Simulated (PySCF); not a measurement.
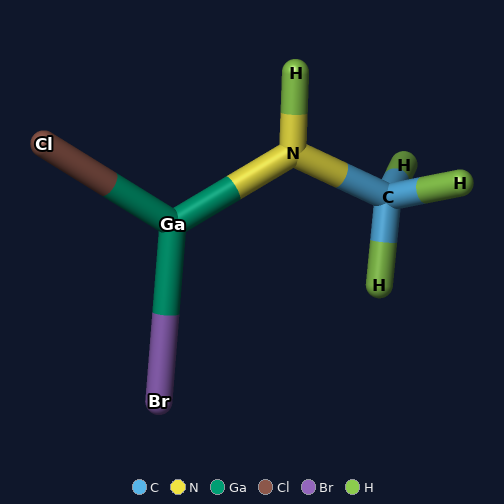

Rendered structure (stick style).

The geometry was computed by an optimisation with PBE0-D3(BJ)/def2-SVP. No frequency run is at hand to confirm it as a minimum.

What does the picture show?

It has 9 atoms: 1 carbon, 4 hydrogen, 1 bromine, 1 chlorine, 1 gallium and 1 nitrogen (CH4BrClGaN). Its SMILES string is `C[NH][Ga]([Cl])[Br]`. Coordination: 1 C tetrahedral; 1 N trigonal planar; 1 Ga trigonal planar.

Run time: the PBE0-D3(BJ)/def2-SVP geometry optimisation behind this (9 atoms in its input) took 6.1 min (wall time) on one thread (processor not recorded).
